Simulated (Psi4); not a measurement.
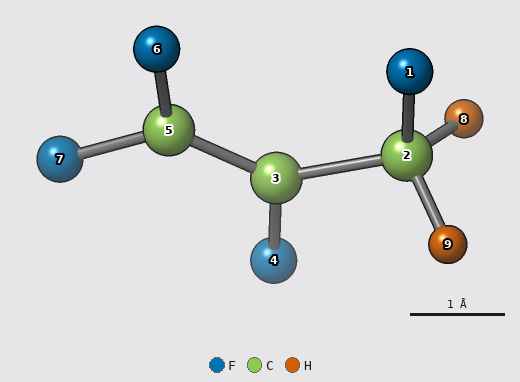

Figure 1. The structure as given in the input (ball-and-stick view, seen at a tilt; atoms are numbered from 1 in the order of the input). Bond lengths as drawn: C–C 1.32 to 1.49 Å, C–F 1.31 to 1.37 Å and C–H 1.10 Å.

Single-point calculation, with input and output: C$_{3}$H$_{2}$F$_{4}$

The run: single-point calculation of C$_{3}$H$_{2}$F$_{4}$. Method and program: PBE/def2-SVP, RKS (Psi4 1.11).

The geometry comes from this level: PBE0-D4/def2-TZVP.

The input (c3h2f4.dat)
```
memory 1600 MB

molecule {
  0 1
  F     -1.259700     1.424300     0.036600
  C     -1.185100     0.068700     0.194200
  C      0.206400    -0.437300     0.026300
  F      0.276600    -1.767700     0.179600
  C      1.321400     0.223400    -0.240700
  F      1.409000     1.516000    -0.415500
  F      2.488200    -0.362800    -0.361600
  H     -1.546900    -0.194400     1.195100
  H     -1.836000    -0.412600    -0.545100
  units angstrom
  symmetry c1
}

set {
  basis def2-SVP
  scf_type df
  level_shift 0.5
}

energy_value, wavefunction = energy("pbe", return_wfn=True)
```

Machine: 1 thread of AMD EPYC (Zen 5), 16 GiB of memory available, shared host.

Launched with:
```bash
psi4 c3h2f4.dat c3h2f4.out -n 1
```

What the program printed
```
Psi4 1.11 release

   => Loading Basis Set <=

    Name: DEF2-SVP
    Role: ORBITAL
    Keyword: BASIS

         ---------------------------------------------------------
                                   SCF
                              RKS Reference
                        1 Threads,   1525 MiB Core
         ---------------------------------------------------------

  ==> Geometry <==

    Molecular point group: c1
    Full point group: C1

    Geometry (in Angstrom), charge = 0, multiplicity = 1:

       Center              X                  Y                   Z               Mass
    ------------   -----------------  -----------------  -----------------  -----------------
         F           -1.751469475739     1.310004400009     0.126448121276    18.998403162730
         C           -1.676869475739    -0.045595599991     0.284048121276    12.000000000000
         C           -0.285369475739    -0.551595599991     0.116148121276    12.000000000000
         F           -0.215169475739    -1.881995599991     0.269448121276    18.998403162730
         C            0.829630524261     0.109104400009    -0.150851878724    12.000000000000
         F            0.917230524261     1.401704400009    -0.325651878724    18.998403162730
         F            1.996430524261    -0.477095599991    -0.271751878724    18.998403162730
         H           -2.038669475739    -0.308695599991     1.284948121276     1.007825032230
         H           -2.327769475739    -0.526895599991    -0.455251878724     1.007825032230

  Running in c1 symmetry.

  Rotational constants: A =      0.11814  B =      0.07786  C =      0.04735 [cm^-1]
  Rotational constants: A =   3541.73709  B =   2334.18009  C =   1419.52189 [MHz]
  Nuclear repulsion =  319.177697737356198

  Charge       = 0
  Multiplicity = 1
  Electrons    = 56
  Nalpha       = 28
  Nbeta        = 28

  ==> Algorithm <==

  SCF Algorithm Type is DF.
  DIIS enabled.
  MOM disabled.
  Fractional occupation disabled.
  Guess Type is SAD.
  Energy threshold   = 1.00e-06
  Density threshold  = 1.00e-06
  Integral threshold = 1.00e-12

  ==> Primary Basis <==

  Basis Set: DEF2-SVP
    Blend: DEF2-SVP
    Number of shells: 48
    Number of basis functions: 108
    Number of Cartesian functions: 115
    Spherical Harmonics?: true
    Max angular momentum: 2

  ==> DFT Potential <==

   => LibXC <=

    Version 7.1.2

   => Composite Functional: PBE <=

    PBE GGA Exchange-Correlation Functional

    Deriv               =              1
    GGA                 =           TRUE
    Meta                =          FALSE

    Exchange Hybrid     =          FALSE
    MP2 Hybrid          =          FALSE

   => Exchange Functionals <=

    1.0000     XC_GGA_X_PBE

   => Correlation Functionals <=

    1.0000     XC_GGA_C_PBE

   => LibXC Density Thresholds  <==

    XC_GGA_C_PBE:  1.00E-12
    XC_GGA_X_PBE:  1.00E-15

   => Molecular Quadrature <=

    Radial Scheme          =       TREUTLER
    Pruning Scheme         =           NONE
    Nuclear Scheme         =       TREUTLER

    Blocking Scheme        =         OCTREE
    BS radius alpha        =              1
    Pruning alpha          =              1
    Radial Points          =             75
    Spherical Points       =            302
    Total Points           =         192982
    Total Blocks           =           1472
    Max Points             =            256
    Max Functions          =            105
    Weights Tolerance      =       1.00E-15

   => Loading Basis Set <=

    Name: (DEF2-SVP AUX)
    Role: JKFIT
    Keyword: DF_BASIS_SCF

  ==> Integral Setup <==

  DFHelper Memory: AOs need 0.052 GiB; user supplied 0.675 GiB.
  SCF_SUBTYPE=INCORE selected. In-core MEM_DF algorithm will be used.
  Using in-core AOs.

  ==> MemDFJK: Density-Fitted J/K Matrices <==

    J tasked:                   Yes
    K tasked:                    No
    wK tasked:                   No
    Memory [MiB]:               690
    Algorithm:                 Core
    Schwarz Cutoff:           1E-12
    Mask sparsity (%):       5.0754
    Fitting Condition:        1E-10

   => Auxiliary Basis Set <=

  Basis Set: (DEF2-SVP AUX)
    Blend: DEF2-UNIVERSAL-JKFIT
    Number of shells: 187
    Number of basis functions: 569
    Number of Cartesian functions: 679
    Spherical Harmonics?: true
    Max angular momentum: 4

  Cached 100.0% of DFT collocation blocks in 0.443 [GiB].

  Minimum eigenvalue in the overlap matrix is 1.5515516729E-03.
  Reciprocal condition number of the overlap matrix is 3.0379693835E-04.
    Using symmetric orthogonalization.

  ==> Pre-Iterations <==

  SCF Guess: Superposition of Atomic Densities via on-the-fly atomic UHF (no occupation information).

   -------------------------
    Irrep   Nso     Nmo
   -------------------------
     A        108     108
   -------------------------
    Total     108     108
   -------------------------

  ==> Iterations <==

                           Total Energy        Delta E     RMS |[F,P]|

   @DF-RKS iter SAD:  -513.79833660568750   -5.13798e+02   0.00000e+00
   @DF-RKS iter   1:  -513.73542255372843    6.29141e-02   5.67829e-03 DIIS/ADIIS
   @DF-RKS iter   2:  -513.56964321139037    1.65779e-01   7.33177e-03 DIIS/ADIIS
   @DF-RKS iter   3:  -513.88011570916524   -3.10472e-01   2.80320e-03 DIIS/ADIIS
   @DF-RKS iter   4:  -513.92347210717185   -4.33564e-02   5.98672e-04 DIIS/ADIIS
   @DF-RKS iter   5:  -513.92506685786896   -1.59475e-03   2.81278e-04 DIIS/ADIIS
   @DF-RKS iter   6:  -513.92538786232160   -3.21004e-04   7.21050e-05 DIIS
   @DF-RKS iter   7:  -513.92540674544944   -1.88831e-05   2.18060e-05 DIIS
   @DF-RKS iter   8:  -513.92540901669247   -2.27124e-06   5.22869e-06 DIIS
   @DF-RKS iter   9:  -513.92540911818344   -1.01491e-07   2.05456e-06 DIIS
   @DF-RKS iter  10:  -513.92540913579217   -1.76087e-08   2.42166e-07 DIIS
  Energy and wave function converged.

  ==> Post-Iterations <==

   Electrons on quadrature grid:
      Ntotal   =   55.9999835020 ; deviation = -1.650e-05

    Orbital Energies [Eh]
    ---------------------

    Doubly Occupied:

       1A    -24.309584     2A    -24.307507     3A    -24.288889
       4A    -24.261556     5A    -10.056357     6A     -9.993514
       7A     -9.984936     8A     -1.182527     9A     -1.126380
      10A     -1.117258    11A     -1.093116    12A     -0.728866
      13A     -0.653051    14A     -0.571292    15A     -0.533481
      16A     -0.514105    17A     -0.482563    18A     -0.466511
      19A     -0.452179    20A     -0.451884    21A     -0.400935
      22A     -0.398652    23A     -0.387950    24A     -0.369940
      25A     -0.362413    26A     -0.304800    27A     -0.304483
      28A     -0.213405

    Virtual:

      29A     -0.008324    30A      0.006425    31A      0.052000
      32A      0.100633    33A      0.100691    34A      0.109775
      35A      0.181826    36A      0.280437    37A      0.346025
      38A      0.381535    39A      0.400508    40A      0.411783
      41A      0.425225    42A      0.477420    43A      0.488969
      44A      0.517114    45A      0.535816    46A      0.559796
      47A      0.584932    48A      0.592521    49A      0.669149
      50A      0.677275    51A      0.748704    52A      1.020932
      53A      1.021146    54A      1.044126    55A      1.068112
      56A      1.090044    57A      1.110953    58A      1.175315
      59A      1.193759    60A      1.285743    61A      1.287514
      62A      1.294495    63A      1.324135    64A      1.403864
      65A      1.413002    66A      1.446383    67A      1.460861
      68A      1.592889    69A      1.613121    70A      1.641357
      71A      1.678447    72A      1.695833    73A      1.717787
      74A      1.780866    75A      1.802619    76A      1.804201
      77A      1.876378    78A      1.921820    79A      1.934078
      80A      1.974192    81A      1.985897    82A      2.165240
      83A      2.310721    84A      2.311263    85A      2.411521
      86A      2.511535    87A      2.694496    88A      2.749244
      89A      2.920093    90A      2.927230    91A      2.947414
      92A      2.957026    93A      2.968227    94A      2.993679
      95A      3.005132    96A      3.018272    97A      3.063455
      98A      3.155020    99A      3.212841   100A      3.243882
     101A      3.266177   102A      3.283328   103A      3.329316
     104A      3.554574   105A      3.650649   106A      3.683390
     107A      3.734072   108A      3.889639

    Final Occupation by Irrep:
              A
    DOCC [    28 ]
    NA   [    28 ]
    NB   [    28 ]

  @DF-RKS Final Energy:  -513.92540913579217

   => Energetics <=

    Nuclear Repulsion Energy =            319.1776977373561976
    One-Electron Energy =               -1345.9587424077817559
    Two-Electron Energy =                 571.1841231447581322
    DFT Exchange-Correlation Energy =     -58.3284876101246326
    Empirical Dispersion Energy =           0.0000000000000000
    VV10 Nonlocal Energy =                  0.0000000000000000
    Total Energy =                       -513.9254091357921652

Computation Completed

Properties will be evaluated at   0.000000,   0.000000,   0.000000 [a0]

Properties computed using the SCF density matrix

 Multipole Moments:

 ------------------------------------------------------------------------------------
     Multipole            Electronic (a.u.)      Nuclear  (a.u.)        Total (a.u.)
 ------------------------------------------------------------------------------------

 L = 1.  Multiply by 2.5417464519 to convert [e a0] to [Debye]
 Dipole X            :          4.5991850           -4.9867806           -0.3875956
 Dipole Y            :          0.8661370           -1.1159846           -0.2498476
 Dipole Z            :         -0.8719102            0.9679079            0.0959977
 Magnitude           :                                                    0.4710305

 ------------------------------------------------------------------------------------

	total time  =          4 seconds =       0.07 minutes

    Psi4 run time: 0:00:04.01
```

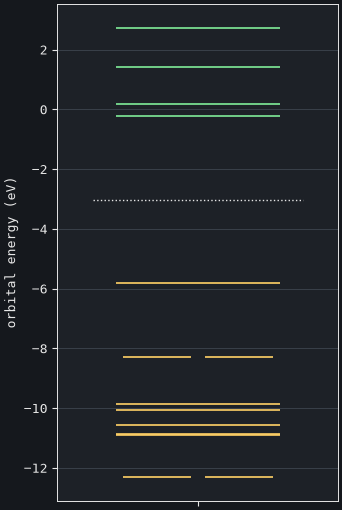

Figure 2. Orbital energies near the frontier; the dotted line parts filled from empty levels, and levels within 0.02 eV of each other stand side by side. Highest filled −5.81 eV, lowest empty −0.23 eV, 5.58 eV apart.

Key numbers

| quantity | value |
| --- | --- |
| outcome | converged |
| total energy | −513.925409 hartree |
| basis functions | 108 |
| HOMO | −5.81 eV |
| LUMO | −0.23 eV |
| dipole moment | 1.20 D |
| wall time | 4.8 s |
| peak memory | 0.72 GiB |
